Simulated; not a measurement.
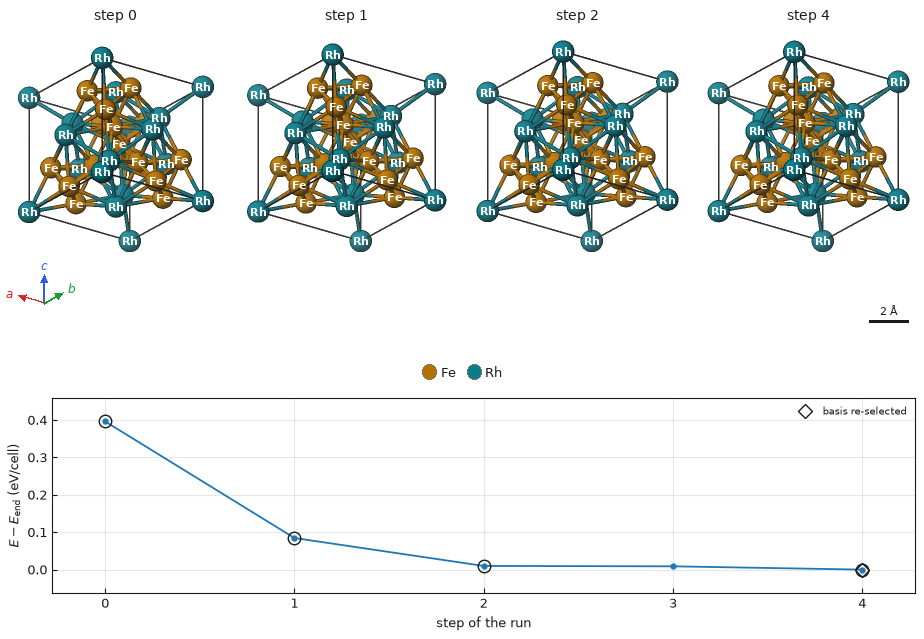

Frames of a relaxation of crystalline Fe2Rh (built on the cubic Laves (C15)_227 type) (coarse preliminary run), marked on the history of the run. A ball-and-stick model of the conventional cell (4 times the calculation's cell), seen from a free direction. Lengths and directions refer to the drawn axes.

Case: cubic Laves (C15) type (Fd-3m, No. 227).

All numbers below come from an electronic-structure code, DFT r2SCAN, scalar-relativistic, plane waves, PAW. Settings: plane-wave cutoff 500 eV; k-point mesh 4 × 4 × 4; occupations gaussian; smearing width 0.1 eV; collinear spin; cell and atoms relaxed; force threshold 0.04 eV/Å; at most 70 steps.

Question: Describe the path.

Answer: After 3 accepted moves (4 points after the start) the energy has fallen by 0.396 eV per cell of the calculation. All forces vanish by symmetry, so only the cell relaxes. The pressure goes from 17.21 to 0.07 GPa. The SCF was repeated once at an unchanged geometry on a basis and grid sized afresh for the cell, which shifted the energy by 8.8 meV per cell of the calculation at most. No atom moves by more than 0.005 Å relative to the cell. Cell: a = b = c 6.536 → 6.752 Å (+3.3 %). Volume +10.2 %. Among the contacts that change: Rh–Rh 2.830 → 2.924 Å, Fe–Rh 2.710 → 2.799 Å, Fe–Fe 2.311 → 2.387 Å. The space group stays Fd-3m (No. 227). Energy changes below include the shifts from bases selected anew. From step 0 to 1: volume +5.4 %, energy −0.312 eV per cell of the calculation. From step 1 to 2: volume +5.0 %, energy −74.7 meV per cell of the calculation. From step 2 to 4: volume −0.4 %, energy −9.8 meV per cell of the calculation.

The r2SCAN cell relaxation behind this (6 atoms in its input) took 46 s of wall time on one thread of Intel Xeon 6975P-C (Granite Rapids), with a peak memory of 0.65 GiB. Command: `dft run input.yaml --threads 1 --pin off --max-ram 2560MiB --backend cpu --events-out ev --progress --plain --runs-dir out`. The host was shared, and the program was a development build.
